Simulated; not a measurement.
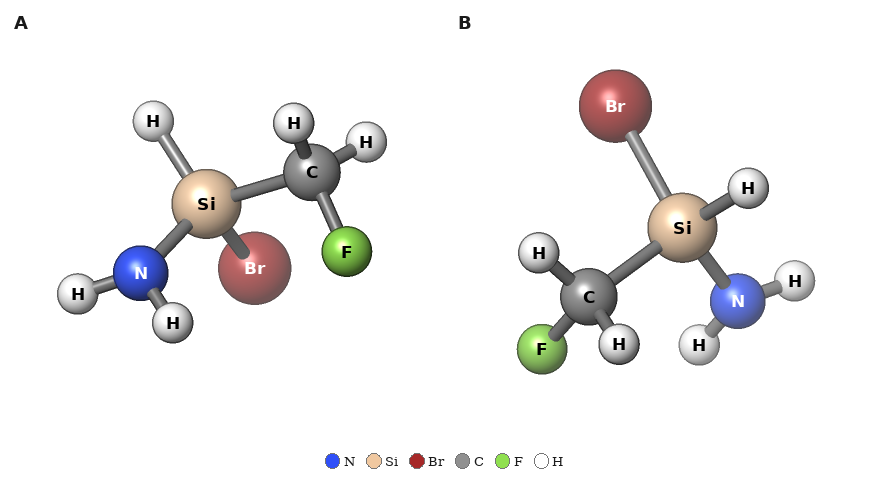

Atoms fade into the background with distance from the viewer. The computed structure is the end point of a PBE0-D4/def2-TZVP optimisation. No frequency run is at hand to confirm it as a minimum.

Question: How are A and B related: the same structure turned, mirror images, conformers, diastereomers or constitutional isomers?

Answer: They are enantiomers, mirror images that no rotation superimposes: A is N[Si@H](Br)CF (R), B is N[Si@@H](Br)CF (S). Their energies are equal.

Timing: the PBE0-D4/def2-TZVP relaxation behind this (10 atoms in its input) needed 30 s of wall time on 4 threads of Arm Neoverse V2. The host was shared, so the time is rough. The program was a development build.
